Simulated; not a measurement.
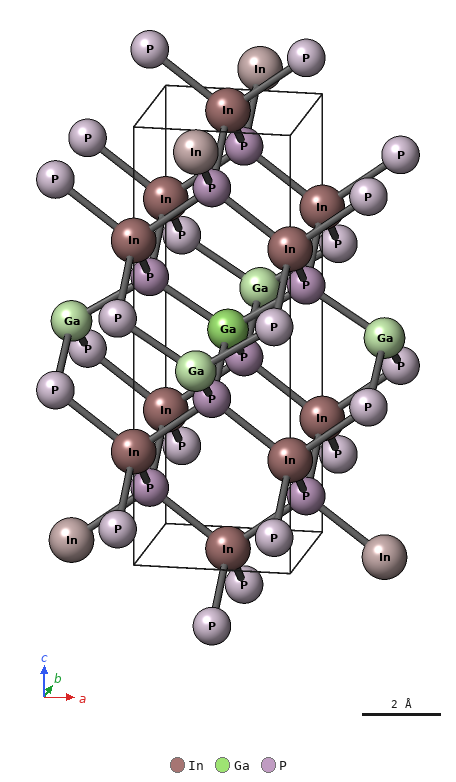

Fig. 1: The input geometry (ball-and-stick view of the cell of the calculation, seen slightly off an axis; neighbours outside the cell are drawn fainter). An atom can appear more than once, as a periodic image.

Single-point calculation of In₃GaP₄

The run: single-point calculation of In₃GaP₄ (P-4m2, 8 atoms in the cell). Method and program: DFT PBE, scalar-relativistic, plane waves, PAW, no spin polarisation.

The structure was made by a generator, so it may or may not be a known phase.

Input:
```yaml
crystal:
  lattice:
    - [4.1268332, 0.0, 0.0]
    - [0.0, 4.1268332, 0.0]
    - [0.0, 0.0, 11.7397807]
  atoms:
    - { symbol: In, position: [0.0, 0.0, 0.740859] }
    - { symbol: In, position: [0.5, 0.5, 0.0] }
    - { symbol: In, position: [0.0, 0.0, 0.259141] }
    - { symbol: Ga, position: [0.5, 0.5, 0.5] }
    - { symbol: P, position: [0.5, 0.0, 0.870402] }
    - { symbol: P, position: [0.0, 0.5, 0.129598] }
    - { symbol: P, position: [0.5, 0.0, 0.38955] }
    - { symbol: P, position: [0.0, 0.5, 0.61045] }
basis:
  ecutwfc: 420
kpoints:
  mp_grid: { grid: [10, 10, 4] }
  band_path: { path: [VBM, CBM], npoints: 2 }
hamiltonian:
  xc: pbe
scf:
  occupations: { method: gaussian, width: 0.02 }
output:
  forces: false
  stress: false
  eigenvalues: true
checkpoint:
  read: start.run
  write: ck
  compress: false
  write_wavefunctions: false
  write_every: 100000
```

Launch command:
```bash
dft run input.yaml --threads 4 --pin off --max-ram 8192MiB --backend cpu --events-out ev --progress --plain --runs-dir out
```

Output:
```
Warning: checkpoint.read: basis.xc_grid differs: saved 2, current 1 (points along each axis for each point of the dense box; where the key is left out runs that use forces, runs that use the stress, dielectric runs by a finite field, finite-displacement phonons, runs of phonons.displacement_patterns under a GGA or a meta-GGA, phonons by method: dfpt, dielectric runs by the response, runs on support functions, runs on PAW files under a meta-GGA or a hybrid on one, runs at kind: all_electron or under a hybrid on a GGA, runs under a text's formulas of a gradient, and runs on PAW files that evaluate rPW86 or Becke's exchange or LYP's correlation can take a finer level, which can go by the root key accuracy; a number is taken as typed: the saved number, typed, holds this deck to the state's level, where the deck is accepted there); the SCF iterates at this deck's level from the saved density; a trajectory continued from that state goes on on another energy surface; basis.xc_grid: 2, typed and accepted, keeps it on the saved one
Engine: dft, aarch64-unknown-linux-gnu
Pseudopotentials: kind: paw
Pseudopotential: In, paw, valence charge 13, recommended cutoff 420 eV (normal), In.paw
Pseudopotential: Ga, paw, valence charge 13, recommended cutoff 420 eV (normal), Ga.paw
Pseudopotential: P, paw, valence charge 5, recommended cutoff 420 eV (normal), P.paw
Functional definition: PBE
  parameter kappa = 0.804
  parameter beta = 0.06672455060314922
  exchange = pbe_x(kappa = kappa, mu = beta*pi^2/3)
  correlation = pbe_c(beta = beta)
Crystal: 8 atoms, lattice volume = 199.937 Å³
Basis set: ecut = 420 eV, 3887 PW (Γ)
Bands: 44, of which v1, the nominal top of the filled ones, is band 36 counted from 1 (35 counted from 0)
Symmetry: 8 space group operations
Space group: P-4m2 (ITA 115), of the structure as read, at distance tolerance 5.8e-5 Å
k-points: 63 of 400 (time reversal used)
Non-local potential: In, projectors of the file, l = 0: 2, l = 1: 2, l = 2: 2, l = 3: 2
Non-local potential: Ga, projectors of the file, l = 0: 2, l = 1: 2, l = 2: 3, l = 3: 1
Non-local potential: P, projectors of the file, l = 0: 2, l = 1: 2, l = 2: 2
PAW form: soft (Blöchl's): semilocal exchange-correlation on the pseudo side does not see the compensation charge
PAW one-centre angular grid: In, 590 points (default); XC on 64 Gauss nodes
PAW one-centre angular grid: Ga, 590 points (default); XC on 64 Gauss nodes
PAW one-centre angular grid: P, 110 points (default); XC on 64 Gauss nodes
Initial density: read from a saved state, or passed on in memory by an earlier SCF of this step, an earlier step, the calling program or the single point that the run made first
Initial wavefunctions: pseudopotential atomic-orbital guess
Functional: x = pbe(κ = 0.804, μ = 0.2195149727645171), c = pbe(β = 0.06672455060314922)
iter 1 solved again at ethr=2.77e-7 eV; its pass at ethr=3.10e-3 eV (dr2=2.00e-4 eV) is discarded
SCF iter   1: F=—  HF=-23601.433527 eV  |F-HF|=—  |Δ(HF+E_count)|=         —  Δρ=1.72e-6  dr2=7.98e-9  ethr=2.77e-7  ⟨swp⟩=4.0  Hψ=22058  notcnv=0
eigensolver tolerance schedule: the retry pair's looser diagonalisation over-reported the residual by 25020.71 of it (diagonalisation noise at an unbounded share of the residual, at the tolerance the schedule requests for it); recorded, not acted on — ethr = c·dr2/N_el stays at c = 1.0e-1
preconditioner: auto → Resta (q_TF=auto, 2.301 Å⁻¹)  ε∞=3.8  [insulator: Δε(μ)=0.566 eV  Ē_g=13.270 eV  σ=0.020 eV  W_gap=1.00  n_scr=48 (ndim 8)  ℏωp=22.3 eV  f_vac=0.017  D(μ)=0.00/eV (n_scr^D=0)  ε∞_Penn≈3.8]
SCF iter   2: F=—  HF=-23601.433523 eV  |F-HF|=—  |Δ(HF+E_count)|=   4.83e-6  Δρ=1.20e-6  dr2=2.31e-9  ethr=1.11e-11  ⟨swp⟩=7.9  Hψ=10883  notcnv=0
SCF iter   3: F=-23601.433523 eV  HF=-23601.433523 eV  |F-HF|=2.11e-9  |Δ(HF+E_count)|=   5.03e-9  Δρ=5.78e-7  dr2=6.76e-10  ethr=3.21e-12  ⟨swp⟩=1.0  Hψ=8035  notcnv=0
SCF 1 converged in 3 iterations: F = -23601.433523 eV  dr2 = 6.76e-10
  greatest PAW one-centre occupation: 0.994 electrons in one spin orbital (limit 2), on the Ga atom at site 3 (counted from 0), in its partial waves of l = 2
NSCF: frozen V_eff on 40 k-points
NSCF: frozen V_eff on 40 k-points
NSCF: frozen V_eff on 40 k-points
NSCF: frozen V_eff on 29 k-points
NSCF: frozen V_eff on 6 k-points
NSCF: frozen V_eff on 22 k-points
NSCF: frozen V_eff on 16 k-points
NSCF: frozen V_eff on 12 k-points
NSCF: frozen V_eff on 8 k-points
NSCF: frozen V_eff on 8 k-points
NSCF: frozen V_eff on 2 k-points
NSCF: frozen V_eff on 3 k-points
SCF converged after 3 iterations
Free energy (F): -23601.433523 eV
Harris-Foulkes:  -23601.433523 eV  (|F-HF|=2.11e-9)
Internal energy: -23601.433523 eV  (E = F + TS)
E sigma→0 (E₀):  -23601.433523 eV
Fermi energy:    6.801347 eV
--- Per-component energies (eV) ---
  E_band       = -246.125930
  E_kinetic    = 1121.817936
  E_local      = -6550.979610  (includes V_loc(G=0)·N_el)
  E_nonlocal   = 1662.970853
  E_hartree    = 2736.211925
  E_xc         = -958.086326
  E_vxc        = -595.313006  (∫ρ·V_xc dr)
  E_paw        = -16734.446529  (= ΣΔE_a)
  E_vpaw       = -1357.045804  (= ΣTr[D̂ρ^β])
  E_aug_tail   = -0.000027  (compensation charges beyond the density's cutoff)
  E_ewald      = -4878.921745
  E_smearing   = -0.000000  (= −TS)
  E_closure    = -0.000000  (closes the sum)
  Σ components = -23601.433523   (vs F -23601.433523, Δ=0.00e0)
--- Band table (eV; the first three rows and the last of 63) ---
  k-point 0: bands = ["-8.0934", "-8.0414", "-8.0414", "-8.0126", "-7.9616", "-7.7617", "-7.7091", "-7.6501", "-7.5991", "-7.5991", "-7.5633", "-7.5633", "-7.5343", "-7.5343", "-7.5111", "-7.4902", "-7.4836", "-7.4804", "-7.4648", "-7.4589", "-5.0012", "-4.1528", "-3.9896", "-2.6422", "0.6735", "3.0540", "3.0679", "4.1201", "4.1201", "5.0240", "5.0240", "5.2832", "5.2832", "6.4125", "6.5181", "6.5181", "7.0841", "8.2587", "8.3669", "8.9761", "9.1552", "9.6138", "9.7941", "10.5435"]
  k-point 1: bands = ["-8.0934", "-8.0414", "-8.0414", "-8.0126", "-7.9616", "-7.7636", "-7.7045", "-7.6530", "-7.5996", "-7.5996", "-7.5623", "-7.5623", "-7.5348", "-7.5348", "-7.5110", "-7.4910", "-7.4829", "-7.4804", "-7.4647", "-7.4590", "-4.9566", "-4.4251", "-3.6391", "-2.8045", "0.8981", "2.2193", "3.9469", "4.1535", "4.1535", "4.8028", "4.8028", "5.5850", "5.5850", "5.7566", "6.3786", "6.3786", "7.6862", "8.2213", "8.4424", "8.8898", "9.2492", "9.5485", "9.6453", "10.3937"]
  k-point 2: bands = ["-8.0934", "-8.0414", "-8.0414", "-8.0126", "-7.9616", "-7.7654", "-7.6995", "-7.6564", "-7.6000", "-7.6000", "-7.5614", "-7.5614", "-7.5353", "-7.5353", "-7.5108", "-7.4916", "-7.4823", "-7.4804", "-7.4647", "-7.4590", "-4.8868", "-4.5946", "-3.2317", "-3.1492", "1.4419", "1.4919", "4.1970", "4.1970", "4.6645", "4.6645", "4.8485", "4.8587", "5.9259", "5.9259", "6.1080", "6.1080", "8.1136", "8.2146", "8.7324", "8.7516", "8.9697", "9.3954", "9.8844", "10.0724"]
  k-point 62: bands = ["-8.0890", "-8.0890", "-8.0077", "-7.9963", "-7.9788", "-7.7736", "-7.7736", "-7.6387", "-7.6387", "-7.5474", "-7.5474", "-7.5311", "-7.5301", "-7.5206", "-7.5141", "-7.5112", "-7.5068", "-7.4552", "-7.4551", "-7.4469", "-2.7184", "-2.7184", "-2.4872", "-2.4872", "-0.0133", "0.9826", "1.0305", "1.0670", "3.7873", "3.8020", "3.8635", "3.8635", "3.9227", "3.9676", "3.9676", "4.0299", "9.1626", "9.1626", "9.2706", "9.2706", "9.3473", "9.4240", "9.5683", "9.6320"]
```

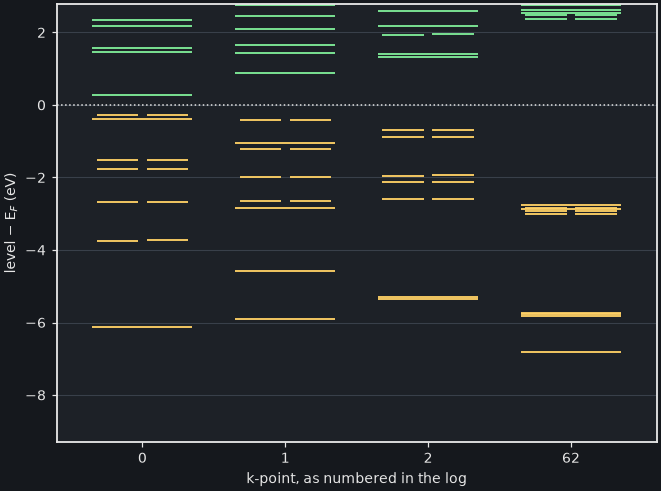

Fig. 2: Kohn–Sham levels near the Fermi level (dotted) at the few k-points that the log prints; levels within 0.02 eV of each other stand side by side. Among these points the highest filled and lowest empty levels are 0.57 eV apart, which is the gap on the mesh.

Results in brief:

```json
{"quantity": "outcome", "value": "converged"}
{"quantity": "space group (tolerance 0.01 Å)", "value": "P-4m2 (115)"}
{"quantity": "electrons treated", "value": "72"}
{"quantity": "free energy", "value": "−23601.4335 eV"}
{"quantity": "Fermi energy", "value": "6.801 eV"}
{"quantity": "gap on the k-point mesh", "value": "0.57 eV"}
{"quantity": "gap on the band path", "value": "0.57 eV"}
{"quantity": "hardware", "value": "4 threads of Arm Neoverse V2, 24 GiB of memory available, shared host"}
{"quantity": "wall time", "value": "40 s (CPU time 2.6 min)"}
{"quantity": "peak memory", "value": "0.72 GiB"}
```
